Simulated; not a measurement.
# Gap series from V(100) / 4.75 Å vacuum / V(100)

Wanted: the decay constant and apparent barrier from a series of gaps about V(100) / 4.75 Å vacuum / V(100).

Main program and level: unnamed code; plane-wave DFT, PBEsol, PAW files; density and current solved under bias between two reservoirs (Landauer), atoms on ideal sites; PAW set soft_1.

## Step 1: The starting structure

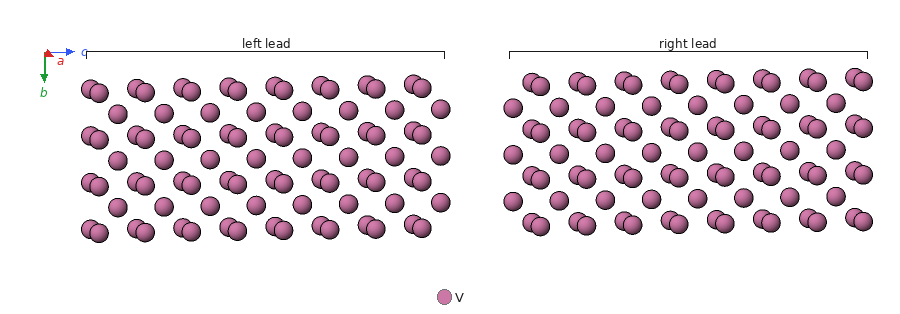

The cell as given, from the side, with the c axis across the page (vanadium pink). 1×3×1 cells are drawn. Some periodic images of atoms are drawn too.

The cell holds 32 atoms: 32 V. Its edges and angles: a = 3.026 Å, b = 3.026 Å, c = 64.140 Å, α = 90.0°, β = 90.0°, γ = 90.0°. It derives from V. Regions: left lead, 16 atoms (16 V); right lead, 16 atoms (16 V). Vacuum lies along c.

## Step 2: Gap of 4.75 Å

The density is solved on a 6×6 mesh with one point along the slab's normal, since vacuum closes the cell; the transmission takes a finer 14×14 mesh, because tunnelling weighs small parts of the zone. The current is taken at 300 K, and the energy step of 0.036 eV resolves that Fermi function; the density is filled with the wider smearing of 0.1 eV, which the coarser mesh needs. The outer part of each lead acts as a reservoir.

The input, input.yaml:

```yaml
crystal:
  lattice:
    - [3.026, 0.0, 0.0]
    - [0.0, 3.026, 0.0]
    - [0.0, 0.0, 64.14]
  atoms:
    - { symbol: V, position: [0.0, 0.0, 0.1091362644] }
    - { symbol: V, position: [0.5, 0.5, 0.1327252884] }
    - { symbol: V, position: [0.0, 0.0, 0.1563143124] }
    - { symbol: V, position: [0.5, 0.5, 0.1799033365] }
    - { symbol: V, position: [0.0, 0.0, 0.2034923605] }
    - { symbol: V, position: [0.5, 0.5, 0.2270813845] }
    - { symbol: V, position: [0.0, 0.0, 0.2506704085] }
    - { symbol: V, position: [0.5, 0.5, 0.2742594325] }
    - { symbol: V, position: [0.0, 0.0, 0.2978484565] }
    - { symbol: V, position: [0.5, 0.5, 0.3214374805] }
    - { symbol: V, position: [0.0, 0.0, 0.3450265045] }
    - { symbol: V, position: [0.5, 0.5, 0.3686155285] }
    - { symbol: V, position: [0.0, 0.0, 0.3922045525] }
    - { symbol: V, position: [0.5, 0.5, 0.4157935766] }
    - { symbol: V, position: [0.0, 0.0, 0.4393826006] }
    - { symbol: V, position: [0.5, 0.5, 0.4629716246] }
    - { symbol: V, position: [0.5, 0.5, 0.5370283754] }
    - { symbol: V, position: [0.0, 0.0, 0.5606173994] }
    - { symbol: V, position: [0.5, 0.5, 0.5842064234] }
    - { symbol: V, position: [0.0, 0.0, 0.6077954475] }
    - { symbol: V, position: [0.5, 0.5, 0.6313844715] }
    - { symbol: V, position: [0.0, 0.0, 0.6549734955] }
    - { symbol: V, position: [0.5, 0.5, 0.6785625195] }
    - { symbol: V, position: [0.0, 0.0, 0.7021515435] }
    - { symbol: V, position: [0.5, 0.5, 0.7257405675] }
    - { symbol: V, position: [0.0, 0.0, 0.7493295915] }
    - { symbol: V, position: [0.5, 0.5, 0.7729186155] }
    - { symbol: V, position: [0.0, 0.0, 0.7965076395] }
    - { symbol: V, position: [0.5, 0.5, 0.8200966635] }
    - { symbol: V, position: [0.0, 0.0, 0.8436856876] }
    - { symbol: V, position: [0.5, 0.5, 0.8672747116] }
    - { symbol: V, position: [0.0, 0.0, 0.8908637356] }
kpoints:
  mp_grid: { grid: [6, 6, 1] }
hamiltonian:
  xc: pbesol
  pseudopotentials: { kind: paw, paw: { folder: soft_1 }, xc_functional: pbe }
scf:
  occupations: { method: fermi_dirac, width: 0.1 }
  max_iter: 80
output:
  current_voltage:
    leads: [[7, 9], [23, 25]]
    bias: [0.6]
    kmesh: [14, 14]
    de: 0.036
    electrode_ends: [15, 16]
  write_potential: true
  write_density: true
  volumetric_format: npy
  elf: true
```

Command:

```sh
> dft run input.yaml --threads 4 --pin off --max-ram 15360MiB --backend cpu --events-out ev --progress --plain --runs-dir out
```

Numbers of over 12 decimals in the logs are rounded to 6 here.

Log:

```text
Engine: dft, aarch64-unknown-linux-gnu
Pseudopotentials: kind: paw
Pseudopotential: V, paw, valence charge 13, recommended cutoff 420 eV (normal), soft_1/V.paw
Functional definition: PBEsol
  exchange = pbesol_x
  correlation = pbesol_c
Crystal: 32 atoms, lattice volume = 587.309 Å³
Basis set: ecut = 420 eV, 11327 PW (Γ)
Bands: 250, of which v1, the nominal top of the filled ones, is band 208 counted from 1 (207 counted from 0)
Symmetry: 16 space group operations
Space group: P4/mmm (ITA 123), of the structure as read, at distance tolerance 8.4e-5 Å
k-points: 10 of 36
Non-local potential: V, projectors of the file, l = 0: 3, l = 1: 2, l = 2: 3, l = 3: 1
PAW form: soft (Blöchl's): semilocal exchange-correlation on the pseudo side does not see the compensation charge
PAW frozen core: V, regenerated for the run's functional, and the local potential with it (the file was generated under x = pbe(κ = 0.804, μ = 0.219515), c = pbe(β = 0.066725))
PAW one-centre angular grid: V, 590 points (default); XC on 64 Gauss nodes
Initial density: superposition of atomic densities (neutral atoms: chi_scale 0, normalization atom)
Initial wavefunctions: pseudopotential atomic-orbital guess
Functional: x = pbesol(κ = 0.804, μ = 0.123457), c = pbesol(β = 0.046)
SCF iter   1: F=—  HF=-92351.226593 eV  |F-HF|=—  |Δ(HF+E_count)|=         —  Δρ=1.14e-1  dr2=1.54e3  ethr=3.10e-3  ⟨swp⟩=8.4  Hψ=10412  notcnv=0
preconditioner: auto → LDOS  [metal: Δε(μ)=0.016 eV  Ē_g=3.465 eV  σ=0.100 eV  W_gap=0.04  n_scr=176 (ndim 8)  ℏωp=19.4 eV  f_vac=0.195  D(μ)=33.77/eV (n_scr^D=376)  β→1.0]
SCF iter   2: F=—  HF=-92390.245397 eV  |F-HF|=—  |Δ(HF+E_count)|=    3.90e1  Δρ=2.74e-1  dr2=7.30e3  ethr=3.10e-3  ⟨swp⟩=18.3  Hψ=26892  notcnv=0  defer=7  recentre
SCF iter   3: F=—  HF=-92329.397058 eV  |F-HF|=—  |Δ(HF+E_count)|=    6.08e1  Δρ=7.72e-2  dr2=4.73e2  ethr=3.10e-3  ⟨swp⟩=17.4  Hψ=16711  notcnv=0  defer=11
SCF iter   4: F=—  HF=-92324.963317 eV  |F-HF|=—  |Δ(HF+E_count)|=    4.43e0  Δρ=3.53e-2  dr2=1.41e2  ethr=3.10e-3  ⟨swp⟩=9.1  Hψ=8737  notcnv=0  defer=24
SCF iter   5: F=—  HF=-92323.677366 eV  |F-HF|=—  |Δ(HF+E_count)|=    1.29e0  Δρ=1.51e-2  dr2=3.83e1  ethr=3.10e-3  ⟨swp⟩=4.8  Hψ=4411  notcnv=0  defer=1
SCF iter   6: F=—  HF=-92322.499130 eV  |F-HF|=—  |Δ(HF+E_count)|=    1.18e0  Δρ=1.14e-2  dr2=1.14e1  ethr=3.10e-3  ⟨swp⟩=4.2  Hψ=4138  notcnv=0
SCF iter   7: F=—  HF=-92322.441570 eV  |F-HF|=—  |Δ(HF+E_count)|=   5.76e-2  Δρ=5.82e-3  dr2=1.41e0  ethr=2.75e-3  ⟨swp⟩=3.4  Hψ=4006  notcnv=0  defer=1
SCF iter   8: F=—  HF=-92322.458884 eV  |F-HF|=—  |Δ(HF+E_count)|=   1.73e-2  Δρ=4.04e-3  dr2=1.15e0  ethr=3.40e-4  ⟨swp⟩=6.6  Hψ=5728  notcnv=0  defer=2
SCF iter   9: F=—  HF=-92322.398647 eV  |F-HF|=—  |Δ(HF+E_count)|=   6.02e-2  Δρ=1.49e-3  dr2=8.64e-2  ethr=2.75e-4  ⟨swp⟩=2.7  Hψ=3350  notcnv=0  defer=1
SCF iter  10: F=—  HF=-92322.388518 eV  |F-HF|=—  |Δ(HF+E_count)|=   1.01e-2  Δρ=3.00e-4  dr2=7.83e-3  ethr=2.08e-5  ⟨swp⟩=2.6  Hψ=3326  notcnv=0
SCF iter  11: F=—  HF=-92322.388915 eV  |F-HF|=—  |Δ(HF+E_count)|=   3.97e-4  Δρ=1.87e-4  dr2=3.09e-3  ethr=1.88e-6  ⟨swp⟩=2.1  Hψ=3323  notcnv=0
SCF iter  12: F=—  HF=-92322.388995 eV  |F-HF|=—  |Δ(HF+E_count)|=   7.99e-5  Δρ=5.46e-5  dr2=7.36e-5  ethr=7.43e-7  ⟨swp⟩=2.1  Hψ=3063  notcnv=0
SCF iter  13: F=—  HF=-92322.389751 eV  |F-HF|=—  |Δ(HF+E_count)|=   7.56e-4  Δρ=2.27e-5  dr2=3.12e-5  ethr=1.77e-8  ⟨swp⟩=4.0  Hψ=5044  notcnv=0
SCF iter  14: F=—  HF=-92322.389759 eV  |F-HF|=—  |Δ(HF+E_count)|=   8.07e-6  Δρ=6.23e-6  dr2=2.00e-6  ethr=7.51e-9  ⟨swp⟩=2.3  Hψ=3004  notcnv=0
SCF iter  15: F=—  HF=-92322.389759 eV  |F-HF|=—  |Δ(HF+E_count)|=   3.30e-7  Δρ=3.12e-6  dr2=2.50e-7  ethr=4.80e-10  ⟨swp⟩=2.8  Hψ=3294  notcnv=0
SCF iter  16: F=-92322.389759 eV  HF=-92322.389759 eV  |F-HF|=1.48e-8  |Δ(HF+E_count)|=   3.73e-8  Δρ=9.70e-7  dr2=1.88e-8  ethr=2.40e-11  ⟨swp⟩=37.0  Hψ=11963  notcnv=0
SCF 1 converged in 16 iterations: F = -92322.389759 eV  dr2 = 1.88e-8
  greatest PAW one-centre occupation: 1.000 electrons in one spin orbital (limit 2), on the V atom at site 17 (counted from 0), in its partial waves of l = 0
bias +0 V, iteration  1: dr2 2.40e-1 eV, mean Fermi level 11.1877 eV
bias +0 V, iteration  2: dr2 2.27e-3 eV, mean Fermi level 11.1888 eV
bias +0 V, iteration  3: dr2 6.29e-4 eV, mean Fermi level 11.1874 eV
bias +0 V, iteration  4: dr2 6.67e-5 eV, mean Fermi level 11.1883 eV
bias +0 V, iteration  5: dr2 2.78e-5 eV, mean Fermi level 11.1884 eV
bias +0 V, iteration  6: dr2 6.29e-6 eV, mean Fermi level 11.1885 eV
bias +0 V, iteration  7: dr2 2.11e-7 eV, mean Fermi level 11.1885 eV
bias +0 V, iteration  8: dr2 3.12e-8 eV, mean Fermi level 11.1886 eV
bias +0.6 V, iteration  1: dr2 4.39e3 eV, mean Fermi level 11.2199 eV
bias +0.6 V, iteration  2: dr2 5.68e2 eV, mean Fermi level 11.1985 eV
bias +0.6 V, iteration  3: dr2 1.01e2 eV, mean Fermi level 11.1822 eV
bias +0.6 V, iteration  4: dr2 1.07e-1 eV, mean Fermi level 11.1898 eV
bias +0.6 V, iteration  5: dr2 3.26e-2 eV, mean Fermi level 11.1898 eV
bias +0.6 V, iteration  6: dr2 3.96e-3 eV, mean Fermi level 11.1894 eV
bias +0.6 V, iteration  7: dr2 8.97e-5 eV, mean Fermi level 11.1895 eV
bias +0.6 V, iteration  8: dr2 2.08e-5 eV, mean Fermi level 11.1893 eV
bias +0.6 V, iteration  9: dr2 2.98e-6 eV, mean Fermi level 11.1892 eV
bias +0.6 V, iteration 10: dr2 7.67e-7 eV, mean Fermi level 11.1891 eV
bias +0.6 V, iteration 11: dr2 1.33e-7 eV, mean Fermi level 11.1891 eV
bias +0.6 V, iteration 12: dr2 2.61e-8 eV, mean Fermi level 11.1891 eV
transmission: 111 of 1044 steps passed
transmission: 211 of 1044 steps passed
[...]
transmission: 1044 of 1044 steps passed
WARN: The output density's exchange-correlation potential varies sharply where the density is thin. Do not read a vacuum level from v_tot or v_xc, or from such a field of the output density. On a cell that repeats whose density bears no net charge and no dipole along the vacuum's axis use v_es (v_loc + v_h of the components); under efield.dipole_correction with no amplitude use v_es + v_field, which holds any externa [...]
SCF converged after 16 iterations
Free energy (F): -92322.389759 eV
Harris-Foulkes:  -92322.389759 eV  (|F-HF|=1.48e-8)
Internal energy: -92320.569168 eV  (E = F + TS)
E sigma→0 (E₀):  -92321.479464 eV
Entropy (-TS):   -1.820591 eV (-56.893 meV/atom)
Fermi energy:    11.184357 eV
--- Per-component energies (eV) ---
  E_band       = -6840.683909
  E_kinetic    = 9413.728433
  E_local      = -593483.364607  (includes V_loc(G=0)·N_el)
  E_nonlocal   = 2648.143080
  E_hartree    = 292975.187259
  E_xc         = -3637.865019
  E_vxc        = -4620.274593  (∫ρ·V_xc dr)
  E_paw        = -35151.659473  (= ΣΔE_a)
  E_vpaw       = -6749.395829  (= ΣTr[D̂ρ^β])
  E_aug_tail   = 0.031797  (compensation charges beyond the density's cutoff)
  E_ewald      = 234910.439623
  E_core_change = 4.789739  (= ΣΔE_core)
  E_smearing   = -1.820591  (= −TS)
  E_closure    = 0.000000  (closes the sum)
  Σ components = -92322.389759   (vs F -92322.389759, Δ=0.00e0)
--- Band table (eV; the first three rows and the last of 10) ---
  k-point 0: bands = [... 204 lower, 11.5896, 11.6032, 11.6032, 11.6036, 11.6036, 11.6284, 11.6285, 11.7039, ... 38 higher]
  k-point 1: bands = [... 204 lower, 11.3608, 11.3885, 11.4568, 11.4646, 11.5012, 11.5016, 11.5301, 11.5319, ... 38 higher]
  k-point 2: bands = [... 204 lower, 11.2658, 11.2693, 11.3765, 11.3845, 11.4071, 11.4073, 11.4097, 11.4101, ... 38 higher]
  k-point 9: bands = [... 204 lower, 11.0797, 11.0797, 11.0847, 11.0847, 11.5072, 11.5072, 11.5133, 11.5133, ... 38 higher]
--- Current–voltage curve ---
  leads      : [7, 9] from 7.00 to 29.70 and [23, 25] from 34.44 to 57.14 Å, reservoirs outside 21.44 and 42.70
  electrodes : end at 29.70 and 34.44 Å
  density    : 491 bands, filled at a thermal energy of 1.000e-1 eV; current at 300 K
  bias (V)   current (A)   every other point   every other energy   edges, levels   drop (V)   electrons moved   misfit (meV)   iterations
        +0      0.0000e0            0.0000e0             0.0000e0        0.0000e0     +0.000            0.00e0           37.0   8
      +0.6     6.7887e-6           5.2429e-6            6.7622e-6       2.8017e-7     +0.569           2.61e-3           41.6   12
  At 0 V the conductance is 1.5516e-5 S, 1.6945e14 S/m².
```

The job ended after 18 min (4 threads of Arm Neoverse V1, shared host; peak memory 8.4 GiB).

In the SCF lines HF is the Harris–Foulkes energy and dr2 the Hartree energy of the density residual, in eV; the loop may stop once dr2 is under the threshold and the program's other checks hold. Hψ counts applications of the Hamiltonian.

This run has no spin polarisation, although V can carry a moment.

Numbers from this step:

| Property | Result |
| --- | --- |
| free energy | -92322.3898 eV |
| energy at zero smearing | -92321.4795 eV |
| Fermi energy | 11.18 eV |
| conductance at 0 V | 1.69e14 S/m² |
| conductance at 0 V per cell | 0.2003 G₀ |
| current at 0.6 V | 6.79e-6 A |
| voltage drop at 0.6 V | 0.5688 V |
| cell area | 9.157 Å² |
| I/V at the lowest positive bias, per cell | 0.1460 G₀ |

Cell area 9.157 Å². Table of current through one cell, I by bias:

```
bias (V)  current through one cell, I (μA)
   0.000                                 0
   0.600                              6.79
```

Curves for up to five of the biases; the window between the two Fermi levels is ±V/2. Transmission per spin, zone mean against energy, zero at the mean Fermi level; read off at these points:

```
energy (eV)    0 V   0.6 V
     -0.576      -   0.103
     -0.504      -  0.0975
     -0.432      -   0.108
     -0.360      -   0.110
     -0.288  0.141   0.101
     -0.252  0.142   0.168
     -0.216  0.155   0.147
     -0.180  0.139   0.123
     -0.108  0.162   0.135
     -0.036  0.194   0.123
      0.000  0.201   0.162
      0.036  0.208   0.177
      0.108  0.224   0.141
      0.180  0.296   0.125
      0.252  0.333   0.189
      0.288  0.232   0.183
      0.360      -   0.154
      0.432      -   0.182
      0.504      -   0.196
      0.576      -   0.150
```

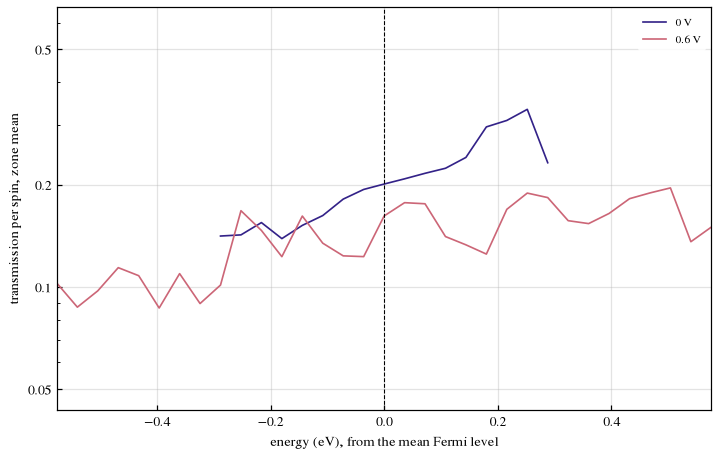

Transmission per spin, zone mean against energy.

Table of open channels of the leads at 0 V, zone mean by energy, zero at the Fermi level:

```
energy (eV)  channels left  channels right
     -0.288           2.65            2.65
     -0.252           2.83            2.83
     -0.216           2.93            2.93
     -0.180           2.81            2.81
     -0.144           2.81            2.81
     -0.108           2.73            2.73
     -0.072           2.65            2.65
     -0.036           2.55            2.55
      0.000           2.51            2.51
      0.036           2.34            2.34
      0.072           2.30            2.30
      0.108           2.24            2.24
      0.144           2.12            2.12
      0.180           2.08            2.08
      0.216           1.91            1.91
      0.252           1.83            1.83
      0.288           1.73            1.73
```

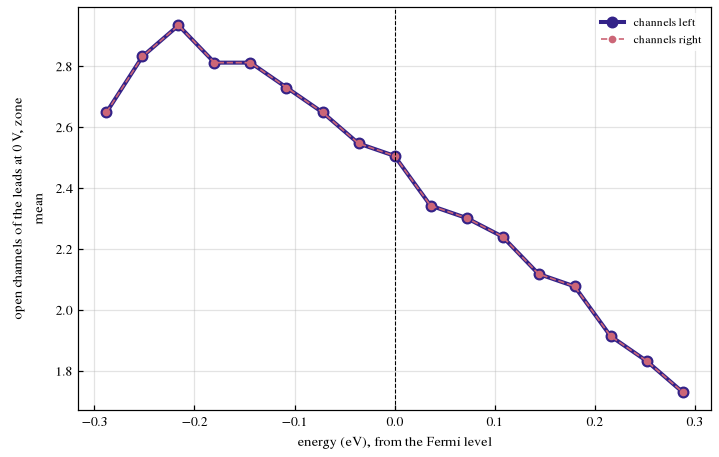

Open channels of the leads at 0 V, zone mean, plotted against energy.

Hartree potential energy less that at 0 V, planar mean, 0.6 V against z:

```
z (Å)  Hartree potential energy less that at 0 V, planar mean, 0.6 V (eV)
    5                                                               0.295
   10                                                               0.300
   15                                                               0.297
   20                                                               0.286
   25                                                               0.283
   30                                                               0.208
   35                                                              -0.227
   40                                                              -0.287
   45                                                              -0.293
   50                                                              -0.298
   55                                                              -0.299
   60                                                              -0.254
```

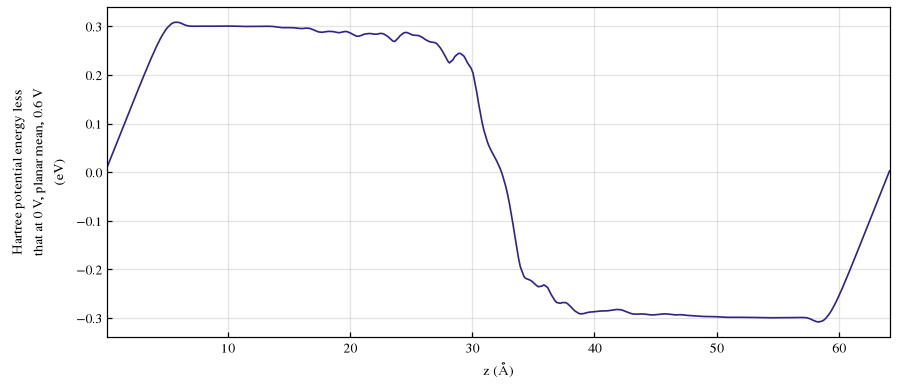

Hartree potential energy less that at 0 V, planar mean, 0.6 V, plotted against z.

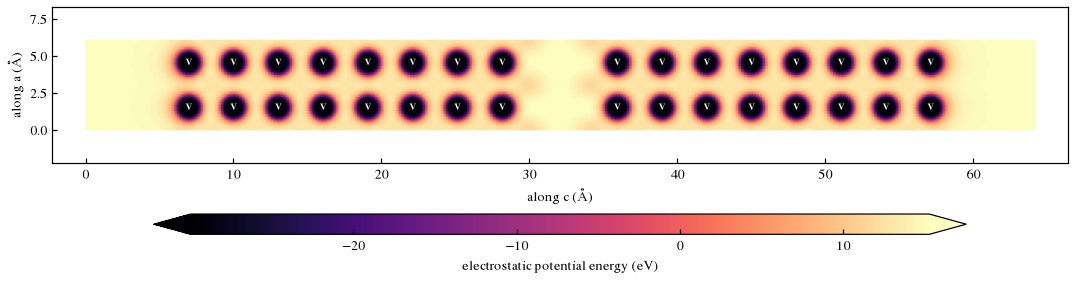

Electrostatic potential energy in the ca plane at fractional y = 0.000, with atoms of V within 0.2 Å of it. With pseudopotentials it is smooth inside the atoms' cores, unlike the true potential. The map starts off the cell's origin, so that atoms lie inside it.

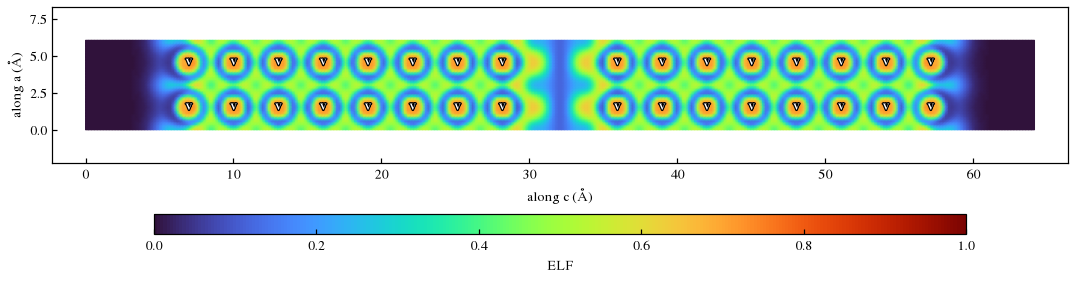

ELF in the ca plane at fractional y = 0.000, with atoms of V within 0.2 Å of it. It is the smooth field of the valence electrons, not physical close to the nuclei. The map starts off the cell's origin, so that atoms lie inside it.

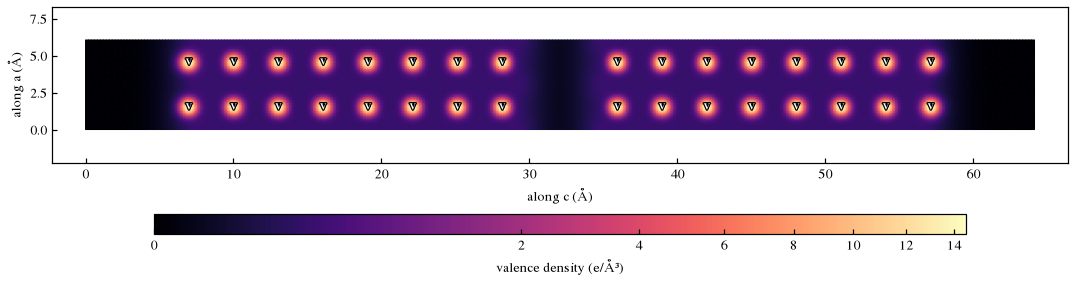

Valence density in the ca plane at fractional y = 0.000, with atoms of V within 0.2 Å of it. It is the smooth field of the valence electrons, not physical close to the nuclei. The map starts off the cell's origin, so that atoms lie inside it. The colour scale is stretched toward low values.

I/V at 0.6 V is 0.1460 G0 per cell. The conductance at 0 V is 1.4 times that: the 0 V transmission averaged over ±0.3 eV is 0.21; the step from there to 0.15 is the change of the transmission under bias.

By hand: at 0.6 V the transmission averages 0.149 per spin between −V/2 and V/2, so I ≈ G0 T V = 7.748×10⁻⁵ S × 0.149 × 0.6 V = 6.9e-6 A, against 6.8e-6 A from the program's sum.

(Continued in part 2 of 2.)

[Logs are printed without paths, hosts, clocks, repeated set-up lines and the standing remarks that a program may print on its own settings, such as how far it seeks lower states.]

[Hosts, paths, dates, database ids (printed as entryN), source tags and the programs' standing remarks are cut or masked in the printed files.]
